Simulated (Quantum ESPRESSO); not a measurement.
# Gap and tunnelling decay at a withheld lattice constant: TlCl, caesium chloride type

How the rows were computed: Quantum ESPRESSO 7.5 (pw.x, pwcond.x with ikind = 0), PBE, GBRV ultrasoft, cubic crystals. κ is the slowest decay along [001] at mid-gap among three points across the current.

| a (Å) | gap on the mesh (eV) | κ (1/Å) |
| --- | --- | --- |
| 3.727 | 1.851 | 0.140 |
| 3.846 | 2.106 | 0.168 |
| 3.965 | 2.310 | 0.193 |
| 4.084 | 2.461 | 0.218 |

One more run was made and is withheld. What are gap and κ at a = 4.203 Å?

By hand: A line through the rows at 3.965 and 4.084 Å gives a gap of 2.310 + 2.000 × (2.461 − 2.310) = 2.61 eV and κ = 0.243 1/Å. The two-band model κ = 0.5123 √(m* E_g/4) needs m* = 0.246 at 3.965 Å; with that mass and the new gap, κ = 0.205 1/Å.

**Check.** The gap is 2.561 eV and κ = 0.240 1/Å. The line misses the gap by +0.051 eV and κ by +1.3 %; the two-band estimate misses κ by −14.5 %.

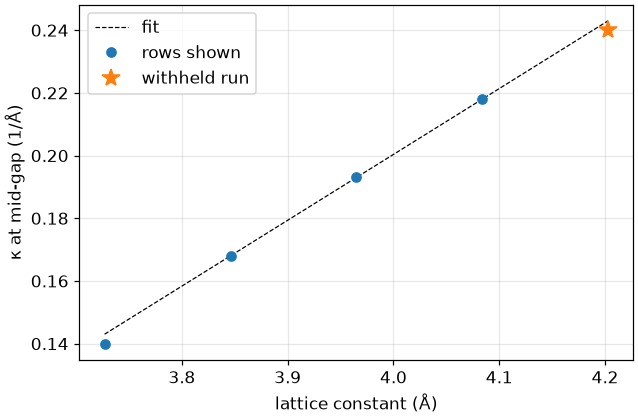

The rows shown, the fit and the withheld run.

**Limits.** The structure type is imposed. Local and semilocal gaps and decay constants are too small; no spin-orbit coupling. For an indirect gap m* is a fitting number alone.

Measured cost of this study's runs, whether or not they are used above (PBE, TlCl, 2 atoms), all on 2 MPI ranks of Intel Xeon 6975P-C (Granite Rapids), shared host:

| program | run | k-mesh | cutoff | runs | wall time |
| --- | --- | --- | --- | --- | --- |
| Quantum ESPRESSO's pw.x | SCF | 6×6×6 | 40 Ry | 5 | 3.8 to 4.6 s each |
| Quantum ESPRESSO's pwcond.x | complex bands | – | – | 5 | 27 to 44 s each |

Each time is that of one step. Some steps read the files of earlier runs, which need not all be listed here.
